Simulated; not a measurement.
The coordinates of a crystal:

```
Pt
1.0
     2.80729    0.00000    0.00000
    -1.40365    2.43119    0.00000
     0.00000    0.00000   24.16858
Pt
5
Direct
  0.66667 0.33333 0.31032
  0.33333 0.66667 0.40516
  0.00000 0.00000 0.50000
  0.66667 0.33333 0.59484
  0.33333 0.66667 0.68968
```

Question: What does this file describe?

Answer: The element is platinum. The cell holds five atoms. Pt takes three kinds of site: 2d with nine Pt at 2.81 Å; 2d with twelve Pt in a cuboctahedral arrangement at 2.81 Å; 1b with twelve Pt in a cuboctahedral arrangement at 2.81 Å. The contacts within bonding distance build Pt layers parallel to (001).

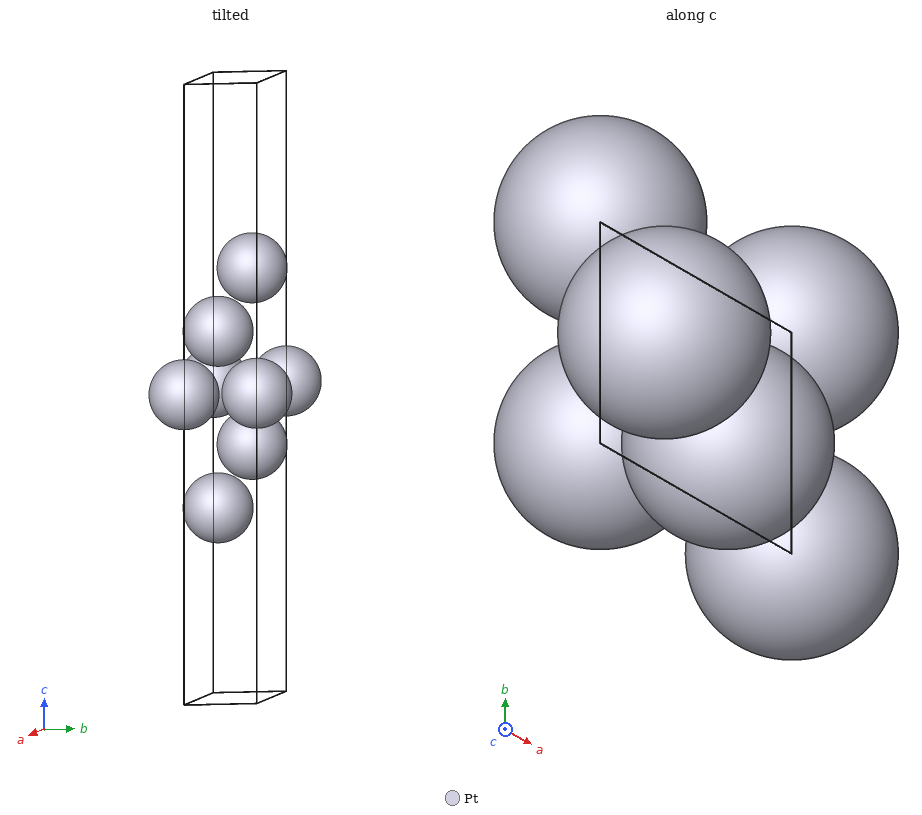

The crystal in a space-filling representation, seen slightly off an axis and along the c axis. Thin lines show the simulation cell, with boundary atoms drawn in all their periodic places.

The model was built from the standard structure of this element; a slab was cut from it. Earlier steps of the study may have refined or changed the cell and positions. It went into a calculation with the program.

Time and hardware: a run of the PBE single point behind this (5 atoms in its input) took 4.8 s of wall time on 2 threads of Intel Xeon Platinum 8581C (Emerald Rapids), with a peak memory of 0.49 GiB. The host was shared with other jobs. The program was a development build.
